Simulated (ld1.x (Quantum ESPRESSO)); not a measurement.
# Pseudopotential generation, with input and output: I

Iodine (I, Z = 53), core [Kr] 4d10, reference valence 5s2 5p2 (an ion of charge +3), valence charge 7. Level asked for: PAW potential, PBEsol, scalar-relativistic, made with ld1.x (Quantum ESPRESSO) 7.5.

**Input**
```
 &input
   title='I', zed=53., rel=1, dft='PBESOL', iswitch=3,
   config='[Kr] 4d10 5s2 5p2 5d-2',
   nld=3, rlderiv=2.20, eminld=-5.0, emaxld=5.0, deld=0.02
 /
 &inputp
   pseudotype=3, lpaw=.true., tm=.true., lloc=-1, rcloc=1.50,
   nlcc=.true., new_core_ps=.true., rcore=1.20,
   which_augfun='GAUSS', rmatch_augfun=0.90,
   file_pseudopw='I.UPF', file_wfcaegen='ae.wfc', file_wfcncgen='nc.wfc', file_beta='beta', file_chi='chi', file_wfcusgen='us.wfc'
 /
5
5S  1  0   2.00   0.00  1.25  1.40  0.0
5S  1  0   0.00   1.70  1.25  1.40  0.0
5P  2  1   2.00   0.00  1.50  1.90  0.0
5P  2  1   0.00  -1.45  1.50  1.90  0.0
5D  3  2  -2.00   0.30  1.85  2.00  0.0
 &test
   configts(1)='5s2 5p2'
 /
```

Run as:
```bash
ld1.x < I.in > I.out
```

**Output**
```
     Program LD1 v.7.5

     !!!!!!!!!!!!!!!!!!! WARNING !!!!!!!!!!!!!!!!!!!!!!!
     Message from routine ld1_readin:
     US requires at least two energies per channel 5D
     !!!!!!!!!!!!!!!!!!!!!!!!!!!!!!!!!!!!!!!!!!!!!!!!!!!
     --------------------------- All-electron run ----------------------------

     I
     scalar relativistic calculation

     atomic number is 53.00
     dft =PBESOL   lsd =0 sic =0 latt =0  beta=0.20 tr2=1.0E-14
     Exchange-correlation= PBESOL
                           (   1   4  10   8   0   0   0)
     mesh =1247 r(mesh) =  99.95380 a.u. xmin = -7.00 dx = 0.01250
     1 Ry =  13.60569312 eV, c = 137.03599908

     n l     nl                  e(Ry)          e(Ha)          e(eV)
     1 0     1S 1( 2.00)     -2425.5792     -1212.7896    -33001.6865
     2 0     2S 1( 2.00)      -376.8108      -188.4054     -5126.7725
     2 1     2P 1( 6.00)      -338.5007      -169.2504     -4605.5371
     3 0     3S 1( 2.00)       -77.9452       -38.9726     -1060.4989
     3 1     3P 1( 6.00)       -65.5323       -32.7661      -891.6120
     4 0     4S 1( 2.00)       -15.6299        -7.8149      -212.6553
     4 1     4P 1( 6.00)       -11.7351        -5.8675      -159.6639
     3 2     3D 1(10.00)       -46.9308       -23.4654      -638.5264
     4 2     4D 1(10.00)        -6.0513        -3.0257       -82.3324
     5 0     5S 1( 2.00)        -3.4222        -1.7111       -46.5616
     5 1     5P 1( 2.00)        -2.5254        -1.2627       -34.3599

     final scf error:  9.9E-16 reached in  21 iterations

     Etot =  -14222.414945 Ry,   -7111.207473 Ha, -193505.813214 eV

     Ekin =   14928.248705 Ry,    7464.124352 Ha,  203109.170740 eV
     Encl =  -34302.316617 Ry,  -17151.158309 Ha, -466706.793304 eV
     Eh   =    5505.692158 Ry,    2752.846079 Ha,   74908.757930 eV
     Exc  =    -354.039190 Ry,    -177.019595 Ha,   -4816.948579 eV

     normalization and overlap integrals

     s(1S/1S) =  1.000000  <r> =   0.0272  <r2> =    0.0010  r(max) =   0.0175
     s(2S/2S) =  1.000000  <r> =   0.1172  <r2> =    0.0162  r(max) =   0.0995
     s(2P/2P) =  1.000000  <r> =   0.1025  <r2> =    0.0128  r(max) =   0.0794
     s(3S/3S) =  1.000000  <r> =   0.3143  <r2> =    0.1129  r(max) =   0.2843
     s(3P/3P) =  1.000000  <r> =   0.3123  <r2> =    0.1131  r(max) =   0.2807
     s(4S/4S) =  1.000000  <r> =   0.7396  <r2> =    0.6180  r(max) =   0.6820
     s(4P/4P) =  1.000000  <r> =   0.7913  <r2> =    0.7134  r(max) =   0.7169
     s(3D/3D) =  1.000000  <r> =   0.2887  <r2> =    0.0986  r(max) =   0.2327
     s(4D/4D) =  1.000000  <r> =   0.9161  <r2> =    0.9805  r(max) =   0.7728
     s(5S/5S) =  1.000000  <r> =   1.8271  <r2> =    3.7384  r(max) =   1.6565
     s(5P/5P) =  1.000000  <r> =   2.1078  <r2> =    4.9914  r(max) =   1.8771

     ------------------------ End of All-electron run ------------------------

     --------------------- Generating PAW atomic setup --------------------

      Generating local potential from pseudized AE potential:
      Matching radius rcloc =   1.5000

      Local pseudo, rcloc= 1.499 Estimated cut-off energy=    10.45 Ry

      Computing core charge for nlcc:

       r > 1.21 : true rho core
      Core charge pseudized with two Bessel functions
      Integrated core pseudo-charge :  22.84
      Wfc-us  5S rcutus= 1.391  Estimated cut-off energy=    61.39 Ry
      Wfc-us  5S rcutus= 1.391  Estimated cut-off energy=    26.62 Ry
      Wfc-us  5P rcutus= 1.877  Estimated cut-off energy=    21.22 Ry
      Wfc-us  5P rcutus= 1.877  Estimated cut-off energy=    22.89 Ry
      Wfc-us  5D rcutus= 2.023  Estimated cut-off energy=    28.16 Ry

     Required augmentation: GAUSS   radius:    0.900000
     Message from routine us2paw:
     GAUSS augmentation functions are ususally harder than BESSEL; use BESSEL instead unless you have discontinuity in local potential

     Estimated PAW energy = -368.488947 Ryd

     The PAW screened D coefficients
     6.47379    -0.03904     0.00000     0.00000     0.00000
    -0.03904     0.96647     0.00000     0.00000     0.00000
     0.00000     0.00000     1.49140     1.33028     0.00000
     0.00000     0.00000     1.33028     1.18743     0.00000
     0.00000     0.00000     0.00000     0.00000     0.56483

     The PAW descreened D coefficients (US)
    -6.82362    -0.36832     0.00000     0.00000     0.00000
    -0.36832     1.60828     0.00000     0.00000     0.00000
     0.00000     0.00000     0.51813     0.38319     0.00000
     0.00000     0.00000     0.38319     0.27856     0.00000
     0.00000     0.00000     0.00000     0.00000     0.78915

     ------------------- End of pseudopotential generation -------------------

     --------------------------- All-electron run ----------------------------

     I
     scalar relativistic calculation

     atomic number is 53.00
     dft = SLA  PW   PSX  PSC   lsd =0 sic =0 latt =0  beta=0.20 tr2=1.0E-14
     Exchange-correlation=  SLA  PW   PSX  PSC
                           (   1   4  10   8   0   0   0)
     mesh =1247 r(mesh) =  99.95380 a.u. xmin = -7.00 dx = 0.01250
     1 Ry =  13.60569312 eV, c = 137.03599908

     n l     nl                  e(Ry)          e(Ha)          e(eV)
     1 0     1S 1( 2.00)     -2425.5792     -1212.7896    -33001.6865
     2 0     2S 1( 2.00)      -376.8108      -188.4054     -5126.7725
     2 1     2P 1( 6.00)      -338.5007      -169.2504     -4605.5371
     3 0     3S 1( 2.00)       -77.9452       -38.9726     -1060.4989
     3 1     3P 1( 6.00)       -65.5323       -32.7661      -891.6120
     4 0     4S 1( 2.00)       -15.6299        -7.8149      -212.6553
     4 1     4P 1( 6.00)       -11.7351        -5.8675      -159.6639
     3 2     3D 1(10.00)       -46.9308       -23.4654      -638.5264
     4 2     4D 1(10.00)        -6.0513        -3.0257       -82.3324
     5 0     5S 1( 2.00)        -3.4222        -1.7111       -46.5616
     5 1     5P 1( 2.00)        -2.5254        -1.2627       -34.3599

     final scf error:  9.9E-16 reached in  21 iterations

     Etot =  -14222.414945 Ry,   -7111.207473 Ha, -193505.813214 eV

     Ekin =   14928.248705 Ry,    7464.124352 Ha,  203109.170740 eV
     Encl =  -34302.316617 Ry,  -17151.158309 Ha, -466706.793304 eV
     Eh   =    5505.692158 Ry,    2752.846079 Ha,   74908.757930 eV
     Exc  =    -354.039190 Ry,    -177.019595 Ha,   -4816.948579 eV

     normalization and overlap integrals

     s(1S/1S) =  1.000000  <r> =   0.0272  <r2> =    0.0010  r(max) =   0.0175
     s(2S/2S) =  1.000000  <r> =   0.1172  <r2> =    0.0162  r(max) =   0.0995
     s(2P/2P) =  1.000000  <r> =   0.1025  <r2> =    0.0128  r(max) =   0.0794
     s(3S/3S) =  1.000000  <r> =   0.3143  <r2> =    0.1129  r(max) =   0.2843
     s(3P/3P) =  1.000000  <r> =   0.3123  <r2> =    0.1131  r(max) =   0.2807
     s(4S/4S) =  1.000000  <r> =   0.7396  <r2> =    0.6180  r(max) =   0.6820
     s(4P/4P) =  1.000000  <r> =   0.7913  <r2> =    0.7134  r(max) =   0.7169
     s(3D/3D) =  1.000000  <r> =   0.2887  <r2> =    0.0986  r(max) =   0.2327
     s(4D/4D) =  1.000000  <r> =   0.9161  <r2> =    0.9805  r(max) =   0.7728
     s(5S/5S) =  1.000000  <r> =   1.8271  <r2> =    3.7384  r(max) =   1.6565
     s(5P/5P) =  1.000000  <r> =   2.1078  <r2> =    4.9914  r(max) =   1.8771

     ------------------------ End of All-electron run ------------------------

     Computing logarithmic derivative in   2.19455

       Warning: n=1, l=0 expected 0 nodes, found 1
       Setting wfc to zero for this iteration
       (This warning will only be printed once per wavefunction)

       Zero norm: self consistency problem; state:  1 (l=  0, j=0.0)

 %%%%%%%%%%%%%%%%%%%%%%%%%%%%%%%%%%%%%%%%%%%%%%%%%%%%%%%%%%%%%%%%%%%%%%%%%%%%%%
     Error in routine new_paw_hamiltonian (1):
     negative rho
 %%%%%%%%%%%%%%%%%%%%%%%%%%%%%%%%%%%%%%%%%%%%%%%%%%%%%%%%%%%%%%%%%%%%%%%%%%%%%%

     stopping ...
```

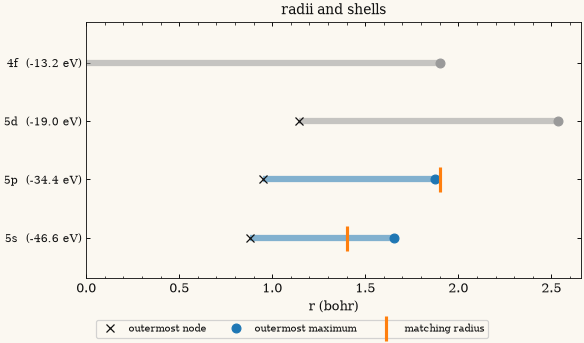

*Outer shells of the all-electron reference atom: each bar runs from the outermost node (or the nucleus) to the outermost maximum of u(r); the tick is the radius chosen for the pseudo-wave. Shells without a tick have no pseudo-wave of their own. Levels, nodes and maxima are from ld1.x, scalar-relativistic.*

- Radii against the shells: 5s: 1.40 bohr, between node and maximum; 5p: 1.90 bohr, outside the maximum.

**What the run reported**

```
quantity                      value
 outcome        ended with an error
hardware  1 CPU thread, shared host
```

**What went wrong**

The generator stopped with the message “new_paw_hamiltonian: negative rho”. In words: the spherical valence density built from the smooth waves and the augmentation charge turned negative at some radius.

Cost: the calculation behind this lasted 0.37 s of wall time on one thread (processor not recorded).
